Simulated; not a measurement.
# The band structure of Bi₂Te₃

A slab with the composition Bi₂Te₃, 7.6 Å thick, a = 4.426 Å in the plane. These bands were computed with PBE (a plane-wave cutoff of 420 eV and 6 × 6 × 1 k-points). Dots are the computed points. Zero is the top of the valence band.

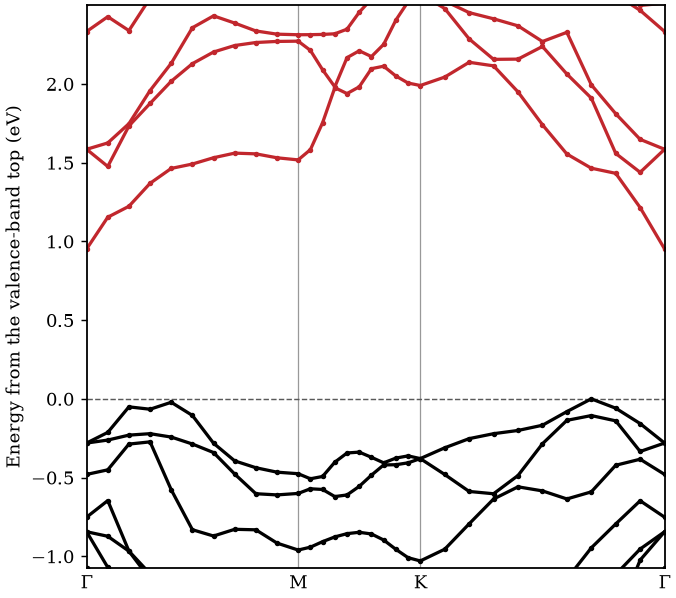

## Read from the plot

1. Where on the path is the highest filled state?
2. Where is the bottom of the conduction band?
3. Is the gap on this path direct, and how large is it?

## Answers

1. Between Γ and K (about 30 % of the way from Γ).
2. At Γ.
3. Indirect, 0.95 eV; the smallest vertical gap is 1.23 eV.

Gaps from PBE tend to fall short of measured ones, often by a third or more. Spin–orbit coupling is left out.

The run (SCF and bands, PBE, Bi2Te3, 5 atoms, k-mesh 6×6×1, cutoff 420 eV) took 11 s on 4 threads of Arm Neoverse V1, shared host.
